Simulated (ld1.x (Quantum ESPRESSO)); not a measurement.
## Pseudopotential generation, with input and output: At

System: astatine (At, Z = 85), core [Xe] 4f14 5d10, reference valence 6s2 6p5, valence charge 7.
Method: PAW potential, PBE, scalar-relativistic, made with ld1.x (Quantum ESPRESSO) 7.5.

**The input**
```
 &input
   title='At', zed=85., rel=1, dft='PBE', iswitch=3,
   config='[Xe] 4f14 5d10 6s2 6p5 6d-2',
   nld=3, rlderiv=2.75, eminld=-3.0, emaxld=5.0, deld=0.02
 /
 &inputp
   pseudotype=3, lpaw=.true., tm=.true., lloc=-1, rcloc=1.70,
   nlcc=.true., new_core_ps=.true.,
   which_augfun='PSQ', rmatch_augfun_nc=.true.,
   file_pseudopw='At.UPF', file_wfcaegen='ae.wfc', file_wfcncgen='nc.wfc', file_beta='beta', file_chi='chi', file_wfcusgen='us.wfc'
 /
6
6S  1  0   2.00   0.00  1.50  1.90  0.0
6S  1  0   0.00   3.70  1.50  1.90  0.0
6P  2  1   5.00   0.00  1.90  2.55  0.0
6P  2  1   0.00   0.15  1.90  2.55  0.0
6D  3  2  -2.00  -0.05  1.95  2.10  0.0
6D  3  2  -2.00   1.75  1.95  2.10  0.0
 &test
   configts(1)='6s2 6p5'
 /
```

**Input of the test run**
```
 &input
   title='At', zed=85., rel=1, dft='PBE', iswitch=2,
   config='[Xe] 4f14 5d10 6s2 6p5 6d-2'
 /
 &test
   file_pseudo='At.UPF', nconf=8,
   configts(1)='6s2 6p5',
   configts(2)='6s2 6p4',
   configts(3)='6s2 6p3',
   configts(4)='6s2 6p2',
   configts(5)='6s2 6p5.3',
   configts(6)='6s2 6p1',
   configts(7)='6s1 6p6',
   configts(8)='6s2 6p4.5'
 /
```

Hardware: 1 CPU thread, shared host.

Launched with:
```bash
ld1.x < At.in > At.out
```

**Log**
```
     Program LD1 v.7.5
     --------------------------- All-electron run ----------------------------

     At
     scalar relativistic calculation

     atomic number is 85.00
     dft =PBE   lsd =0 sic =0 latt =0  beta=0.20 tr2=1.0E-14
     Exchange-correlation= PBE
                           (   1   4   3   4   0   0   0)
     mesh =1285 r(mesh) = 100.21809 a.u. xmin = -7.00 dx = 0.01250
     1 Ry =  13.60569312 eV, c = 137.03599908

     n l     nl                  e(Ry)          e(Ha)          e(eV)
     1 0     1S 1( 2.00)     -7051.8143     -3525.9072    -95944.8215
     2 0     2S 1( 2.00)     -1278.3993      -639.1996    -17393.5081
     2 1     2P 1( 6.00)     -1086.8586      -543.4293    -14787.4641
     3 0     3S 1( 2.00)      -311.9139      -155.9569     -4243.8047
     3 1     3P 1( 6.00)      -257.5942      -128.7971     -3504.7476
     4 0     4S 1( 2.00)       -73.4660       -36.7330      -999.5559
     4 1     4P 1( 6.00)       -55.6838       -27.8419      -757.6169
     3 2     3D 1(10.00)      -204.8386      -102.4193     -2786.9709
     5 0     5S 1( 2.00)       -13.7093        -6.8546      -186.5245
     5 1     5P 1( 6.00)        -8.5867        -4.2934      -116.8281
     4 2     4D 1(10.00)       -35.9179       -17.9590      -488.6882
     4 3     4F 1(14.00)       -14.2949        -7.1475      -194.4923
     5 2     5D 1(10.00)        -2.9123        -1.4561       -39.6237
     6 0     6S 1( 2.00)        -1.4240        -0.7120       -19.3740
     6 1     6P 1( 5.00)        -0.4900        -0.2450        -6.6669

     final scf error:  7.9E-16 reached in  26 iterations

     Etot =  -45735.860677 Ry,  -22867.930338 Ha, -622268.085086 eV

     Ekin =   52288.473810 Ry,   26144.236905 Ha,  711420.928534 eV
     Encl = -114639.010833 Ry,  -57319.505417 Ha,-1559743.201324 eV
     Eh   =   17436.947746 Ry,    8718.473873 Ha,  237241.760040 eV
     Exc  =    -822.271400 Ry,    -411.135700 Ha,  -11187.572337 eV

     normalization and overlap integrals

     s(1S/1S) =  1.000000  <r> =   0.0153  <r2> =    0.0003  r(max) =   0.0093
     s(2S/2S) =  1.000000  <r> =   0.0643  <r2> =    0.0049  r(max) =   0.0541
     s(2P/2P) =  1.000000  <r> =   0.0588  <r2> =    0.0042  r(max) =   0.0454
     s(3S/3S) =  1.000000  <r> =   0.1659  <r2> =    0.0315  r(max) =   0.1526
     s(3P/3P) =  1.000000  <r> =   0.1685  <r2> =    0.0329  r(max) =   0.1545
     s(4S/4S) =  1.000000  <r> =   0.3632  <r2> =    0.1488  r(max) =   0.3438
     s(4P/4P) =  1.000000  <r> =   0.3884  <r2> =    0.1713  r(max) =   0.3614
     s(3D/3D) =  1.000000  <r> =   0.1528  <r2> =    0.0273  r(max) =   0.1265
     s(5S/5S) =  1.000000  <r> =   0.7885  <r2> =    0.6956  r(max) =   0.7370
     s(5P/5P) =  1.000000  <r> =   0.8950  <r2> =    0.9011  r(max) =   0.8248
     s(4D/4D) =  1.000000  <r> =   0.4064  <r2> =    0.1903  r(max) =   0.3706
     s(4F/4F) =  1.000000  <r> =   0.4177  <r2> =    0.2071  r(max) =   0.3270
     s(5D/5D) =  1.000000  <r> =   1.1226  <r2> =    1.4476  r(max) =   0.9703
     s(6S/6S) =  1.000000  <r> =   1.9533  <r2> =    4.3023  r(max) =   1.7029
     s(6P/6P) =  1.000000  <r> =   2.6349  <r2> =    7.9908  r(max) =   2.1866

     ------------------------ End of All-electron run ------------------------

     --------------------- Generating PAW atomic setup --------------------

      Generating local potential from pseudized AE potential:
      Matching radius rcloc =   1.7000

      Local pseudo, rcloc= 1.703 Estimated cut-off energy=     8.69 Ry

      Computing core charge for nlcc:

       r > 1.56 : true rho core
      Core charge pseudized with two Bessel functions
      Integrated core pseudo-charge :  19.72
      Wfc-us  6S rcutus= 1.882  Estimated cut-off energy=    13.12 Ry
      Wfc-us  6S rcutus= 1.882  Estimated cut-off energy=    23.58 Ry
      Wfc-us  6P rcutus= 2.540  Estimated cut-off energy=    12.01 Ry
      Wfc-us  6P rcutus= 2.540  Estimated cut-off energy=    13.54 Ry
      Wfc-us  6D rcutus= 2.080  Estimated cut-off energy=    22.72 Ry
      Wfc-us  6D rcutus= 2.080  Estimated cut-off energy=    24.58 Ry

     Required augmentation: PSQ   radius:    2.550000

     Q pseudized with Bessel functions
     Expected ecutrho=     118.4603 due to l1=  0   l2=  2

     Estimated PAW energy = -838.197358 Ryd

     The PAW screened D coefficients
     3.82494     3.46799     0.00000     0.00000     0.00000     0.00000
     3.46799     3.32328     0.00000     0.00000     0.00000     0.00000
     0.00000     0.00000     1.45390     1.15072     0.00000     0.00000
     0.00000     0.00000     1.15072     0.91420     0.00000     0.00000
     0.00000     0.00000     0.00000     0.00000     0.15306     0.31604
     0.00000     0.00000     0.00000     0.00000     0.31604     0.46045

     The PAW descreened D coefficients (US)
     2.14809     1.90495     0.00000     0.00000     0.00000     0.00000
     1.90495     1.79705     0.00000     0.00000     0.00000     0.00000
     0.00000     0.00000     0.71520     0.52946     0.00000     0.00000
     0.00000     0.00000     0.52946     0.39086     0.00000     0.00000
     0.00000     0.00000     0.00000     0.00000     2.64590     2.43127
     0.00000     0.00000     0.00000     0.00000     2.43127     2.21851

     ------------------- End of pseudopotential generation -------------------

     --------------------------- All-electron run ----------------------------

     At
     scalar relativistic calculation

     atomic number is 85.00
     dft = SLA  PW   PBX  PBC   lsd =0 sic =0 latt =0  beta=0.20 tr2=1.0E-14
     Exchange-correlation=  SLA  PW   PBX  PBC
                           (   1   4   3   4   0   0   0)
     mesh =1285 r(mesh) = 100.21809 a.u. xmin = -7.00 dx = 0.01250
     1 Ry =  13.60569312 eV, c = 137.03599908

     n l     nl                  e(Ry)          e(Ha)          e(eV)
     1 0     1S 1( 2.00)     -7051.8143     -3525.9072    -95944.8215
     2 0     2S 1( 2.00)     -1278.3993      -639.1996    -17393.5081
     2 1     2P 1( 6.00)     -1086.8586      -543.4293    -14787.4641
     3 0     3S 1( 2.00)      -311.9139      -155.9569     -4243.8047
     3 1     3P 1( 6.00)      -257.5942      -128.7971     -3504.7476
     4 0     4S 1( 2.00)       -73.4660       -36.7330      -999.5559
     4 1     4P 1( 6.00)       -55.6838       -27.8419      -757.6169
     3 2     3D 1(10.00)      -204.8386      -102.4193     -2786.9709
     5 0     5S 1( 2.00)       -13.7093        -6.8546      -186.5245
     5 1     5P 1( 6.00)        -8.5867        -4.2934      -116.8281
     4 2     4D 1(10.00)       -35.9179       -17.9590      -488.6882
     4 3     4F 1(14.00)       -14.2949        -7.1475      -194.4923
     5 2     5D 1(10.00)        -2.9123        -1.4561       -39.6237
     6 0     6S 1( 2.00)        -1.4240        -0.7120       -19.3740
     6 1     6P 1( 5.00)        -0.4900        -0.2450        -6.6669

     final scf error:  7.9E-16 reached in  26 iterations

     Etot =  -45735.860677 Ry,  -22867.930338 Ha, -622268.085086 eV

     Ekin =   52288.473810 Ry,   26144.236905 Ha,  711420.928534 eV
     Encl = -114639.010833 Ry,  -57319.505417 Ha,-1559743.201324 eV
     Eh   =   17436.947746 Ry,    8718.473873 Ha,  237241.760040 eV
     Exc  =    -822.271400 Ry,    -411.135700 Ha,  -11187.572337 eV

     normalization and overlap integrals

     s(1S/1S) =  1.000000  <r> =   0.0153  <r2> =    0.0003  r(max) =   0.0093
     s(2S/2S) =  1.000000  <r> =   0.0643  <r2> =    0.0049  r(max) =   0.0541
     s(2P/2P) =  1.000000  <r> =   0.0588  <r2> =    0.0042  r(max) =   0.0454
     s(3S/3S) =  1.000000  <r> =   0.1659  <r2> =    0.0315  r(max) =   0.1526
     s(3P/3P) =  1.000000  <r> =   0.1685  <r2> =    0.0329  r(max) =   0.1545
     s(4S/4S) =  1.000000  <r> =   0.3632  <r2> =    0.1488  r(max) =   0.3438
     s(4P/4P) =  1.000000  <r> =   0.3884  <r2> =    0.1713  r(max) =   0.3614
     s(3D/3D) =  1.000000  <r> =   0.1528  <r2> =    0.0273  r(max) =   0.1265
     s(5S/5S) =  1.000000  <r> =   0.7885  <r2> =    0.6956  r(max) =   0.7370
     s(5P/5P) =  1.000000  <r> =   0.8950  <r2> =    0.9011  r(max) =   0.8248
     s(4D/4D) =  1.000000  <r> =   0.4064  <r2> =    0.1903  r(max) =   0.3706
     s(4F/4F) =  1.000000  <r> =   0.4177  <r2> =    0.2071  r(max) =   0.3270
     s(5D/5D) =  1.000000  <r> =   1.1226  <r2> =    1.4476  r(max) =   0.9703
     s(6S/6S) =  1.000000  <r> =   1.9533  <r2> =    4.3023  r(max) =   1.7029
     s(6P/6P) =  1.000000  <r> =   2.6349  <r2> =    7.9908  r(max) =   2.1866

     ------------------------ End of All-electron run ------------------------

     Computing logarithmic derivative in   2.75555
     Computing logarithmic derivative in   2.75555
     Computing the partial wave expansion
     R is outside the sphere for l=    0 j= 0.00
     R is outside the sphere for l=    0 j= 0.00
     R is outside the sphere for l=    1 j= 0.00
     R is outside the sphere for l=    1 j= 0.00
     R is outside the sphere for l=    2 j= 0.00
     R is outside the sphere for l=    2 j= 0.00

     ---------------------- Testing the pseudopotential ----------------------

     At
     scalar relativistic calculation

     atomic number is 85.00   valence charge is  7.00
     dft = SLA  PW   PBX  PBC   lsd =0 sic =0 latt =0  beta=0.20 tr2=1.0E-14
     mesh =1285 r(mesh) = 100.21809 xmin = -7.00 dx = 0.01250

     n l     nl             e AE (Ry)        e PS (Ry)    De AE-PS (Ry)
     1 0     6S   1( 2.00)       -1.42396       -1.42397        0.00001
     2 1     6P   1( 5.00)       -0.49001       -0.49001        0.00000

     eps = 3.1E-16  iter =  4

     Etot =  -45735.860677 Ry,  -22867.930338 Ha, -622268.085086 eV
     Etotps =  -838.197375 Ry,    -419.098688 Ha,  -11404.256263 eV

     Ekin =      54.799063 Ry,      27.399531 Ha,     745.579231 eV
     Encl =     -88.907889 Ry,     -44.453945 Ha,   -1209.653457 eV
     Ehrt =      18.182847 Ry,       9.091424 Ha,     247.390241 eV
     Ecxc =    -822.271396 Ry,    -411.135698 Ha,  -11187.572278 eV
     (Ecc =     -38.104643 Ry,     -19.052322 Ha,    -518.440081 eV)

     ---------------------- End of pseudopotential test ----------------------
```

**Output of the test run (extracts)**
```
     ---------------------- Testing the pseudopotential ----------------------

     At
     scalar relativistic calculation

     atomic number is 85.00   valence charge is  7.00
     dft =SLA  PW   PBX  PBC   lsd =0 sic =0 latt =0  beta=0.20 tr2=1.0E-14
     mesh =1285 r(mesh) = 100.21809 xmin = -7.00 dx = 0.01250

     n l     nl             e AE (Ry)        e PS (Ry)    De AE-PS (Ry)
     1 0     6S   1( 2.00)       -1.42396       -1.42397        0.00001
     2 1     6P   1( 5.00)       -0.49001       -0.49001        0.00000

     eps = 3.1E-16  iter =  4

     Etot =  -45735.860677 Ry,  -22867.930338 Ha, -622268.085087 eV
     Etotps =  -838.197375 Ry,    -419.098688 Ha,  -11404.256263 eV

     Ekin =      54.799063 Ry,      27.399531 Ha,     745.579231 eV
     Encl =     -88.907889 Ry,     -44.453945 Ha,   -1209.653457 eV
     Ehrt =      18.182847 Ry,       9.091424 Ha,     247.390241 eV
     Ecxc =    -822.271396 Ry,    -411.135698 Ha,  -11187.572278 eV
     (Ecc =     -38.104643 Ry,     -19.052322 Ha,    -518.440081 eV)

     ---------------------- End of pseudopotential test ----------------------

     ---------------------- Testing the pseudopotential ----------------------

     At
     scalar relativistic calculation

     atomic number is 85.00   valence charge is  7.00
     dft =SLA  PW   PBX  PBC   lsd =0 sic =0 latt =0  beta=0.20 tr2=1.0E-14
     mesh =1285 r(mesh) = 100.21809 xmin = -7.00 dx = 0.01250

     n l     nl             e AE (Ry)        e PS (Ry)    De AE-PS (Ry)
     1 0     6S   1( 2.00)       -2.04817       -2.05091        0.00273
     2 1     6P   1( 4.00)       -1.06332       -1.06455        0.00123

     eps = 5.6E-15  iter = 12

     Etot =  -45735.090097 Ry,  -22867.545049 Ha, -622257.600817 eV
     Etotps =  -837.425939 Ry,    -418.712970 Ha,  -11393.760344 eV
     dEtot_ae =       0.770580 Ry
     dEtot_ps =       0.771436 Ry,   Delta E=      -0.000856 Ry

     Ekin =      53.146854 Ry,      26.573427 Ha,     723.099784 eV
     Encl =     -83.086002 Ry,     -41.543001 Ha,   -1130.442648 eV
     Ehrt =      14.190586 Ry,       7.095293 Ha,     193.072756 eV
     Ecxc =    -821.677377 Ry,    -410.838688 Ha,  -11179.490236 eV
     (Ecc =     -38.104643 Ry,     -19.052322 Ha,    -518.440081 eV)

     ---------------------- End of pseudopotential test ----------------------

     ---------------------- Testing the pseudopotential ----------------------

     At
     scalar relativistic calculation

     atomic number is 85.00   valence charge is  7.00
     dft =SLA  PW   PBX  PBC   lsd =0 sic =0 latt =0  beta=0.20 tr2=1.0E-14
     mesh =1285 r(mesh) = 100.21809 xmin = -7.00 dx = 0.01250

     n l     nl             e AE (Ry)        e PS (Ry)    De AE-PS (Ry)
     1 0     6S   1( 2.00)       -2.73701       -2.74571        0.00870  !
     2 1     6P   1( 3.00)       -1.69580       -1.70058        0.00478

     eps = 9.7E-16  iter = 12

     Etot =  -45733.715499 Ry,  -22866.857750 Ha, -622238.898457 eV
     Etotps =  -836.047889 Ry,    -418.023945 Ha,  -11375.011018 eV
     dEtot_ae =       2.145178 Ry
     dEtot_ps =       2.149486 Ry,   Delta E=      -0.004308 Ry

     Ekin =      50.064297 Ry,      25.032148 Ha,     681.159460 eV
     Encl =     -75.552711 Ry,     -37.776356 Ha,   -1027.947004 eV
     Ehrt =      10.410727 Ry,       5.205363 Ha,     141.645154 eV
     Ecxc =    -820.970202 Ry,    -410.485101 Ha,  -11169.868627 eV
     (Ecc =     -38.104643 Ry,     -19.052322 Ha,    -518.440081 eV)

     ---------------------- End of pseudopotential test ----------------------
```

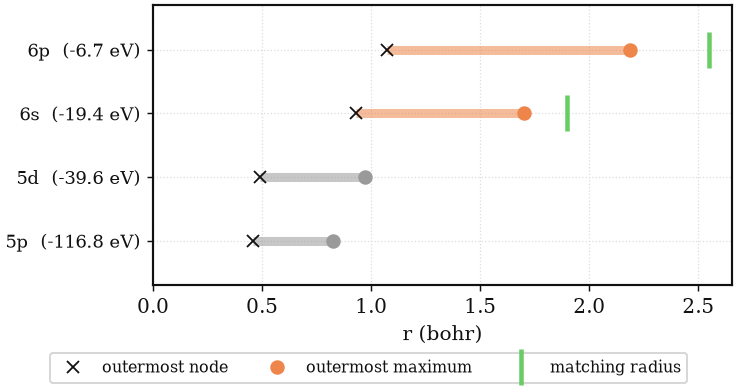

Fig. 1: Outer shells of the all-electron reference atom: each bar runs from the outermost node (or the nucleus) to the outermost maximum of u(r); the tick is the radius chosen for the pseudo-wave. Shells without a tick have no pseudo-wave of their own. Levels, nodes and maxima are from ld1.x, scalar-relativistic.

- Radii against the shells: 6s: 1.90 bohr, outside the maximum; 6p: 2.55 bohr, outside the maximum.

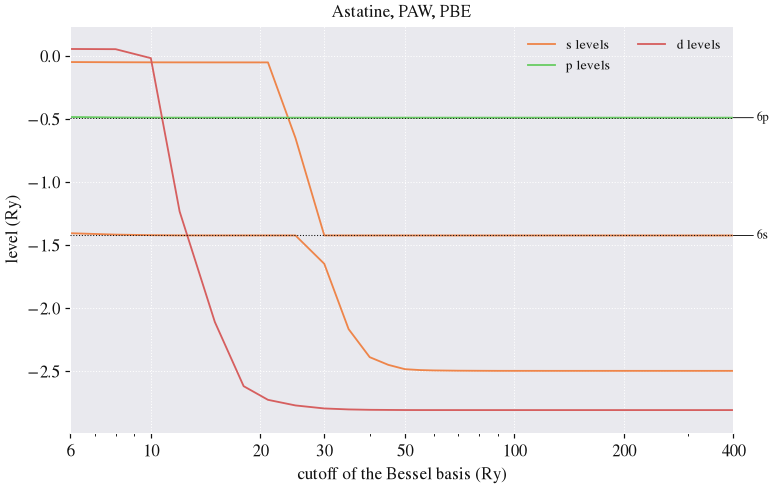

Fig. 2: The pseudo-atom Hamiltonian at the reference potential is diagonalised in spherical Bessel functions (20 bohr box) up to the cutoff. Curves: the lowest levels of each channel that holds a bound state. Dotted lines: the all-electron valence levels.

- Ghost states: below the valence levels: d at -38.2 eV, s at -34.0 eV. A ghost is a state of the pseudo-atom that lies below a valence level of its channel, or is bound in a channel without one, and matches no all-electron valence level; bound levels above the valence ones can be real empty states. The d ghost lies close to the 5d core level of the all-electron atom (-2.91 Ry), so the potential binds a state that should have stayed in the core. In Ry: d -2.81, s -2.50.
- Onset of the ghost: the lowest d curve lies clearly below zero from about 12 Ry on and ends at -2.81 Ry.
- All-electron valence levels: 6s: -1.42 Ry; 6p: -0.49 Ry.

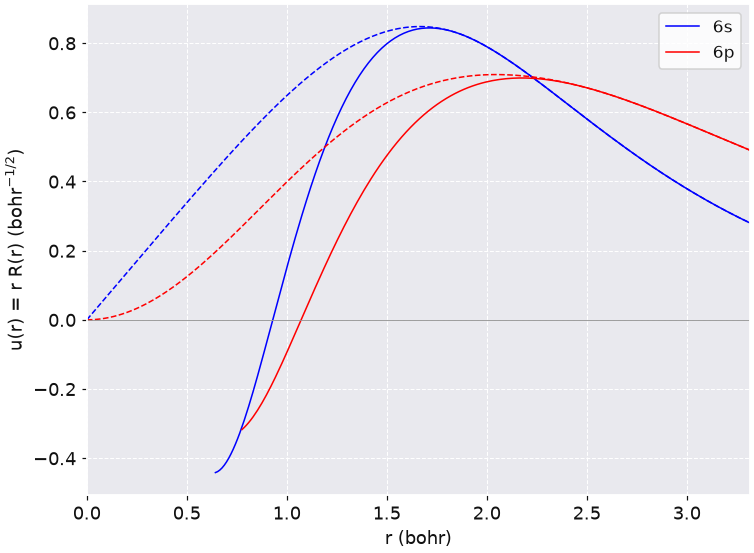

Fig. 3: All-electron valence functions (solid) with their pseudo partners (dashed). The innermost oscillations of some all-electron curves aren't drawn. Reference configuration 6s2 6p5.

- Matching radii: 6s at 1.90 bohr; 6p at 2.55 bohr. The curves merge smoothly, so the plot gives these only roughly.
- Nodes of the pseudo-waves: 6s has no node; 6p has no node.
- Cutoffs needed: 10 Ry (loose) and 15 Ry (tight), as the cutoffs, on a coarse ladder, from which the occupation-weighted sum of valence levels, in a spherical-Bessel basis at the reference potential, stays within 10 and 1 mRy of its value at 400 Ry. The potential isn't sound: its ghost test gives ghost states below the valence levels: d at -38.2 eV, s at -34.0 eV.

**Summary**

- outcome: generated, with a ghost state
- cutoffs needed: 10 Ry and 15 Ry (the cutoffs, on a coarse ladder, from which the occupation-weighted sum of valence levels, in a spherical-Bessel basis at the reference potential, stays within 10 and 1 mRy of its value at 400 Ry); ghost states and empty shells don't enter this sum
- ghost test: ghost states below the valence levels: d at -38.2 eV, s at -34.0 eV (spherical-Bessel basis up to 400 Ry, 20 bohr box)
- configuration tests: test run stopped at test 3 of 7 (negative rho)
- lowest eigenvalue of the overlap operator S in a Bessel basis (separate test): 0.41 (p channel)
- density cutoff estimated by the generator: 118 Ry
- largest excitation error among the tests solved: -59 meV (all-electron minus pseudo) for 6s2 6p3
- range over which the phases arctan(r u′/u) at the test radius agree within 0.05 rad (a looser test near the poles than one of phase shifts): p: up to about 2.0 Ry; s: not judged, the stored energies step over a narrow level; d: not judged, the stored energies step over a narrow level
- wall time: 3.6 s

**Notes**

The potential has a bound ghost state, so it can't be used as it stands.
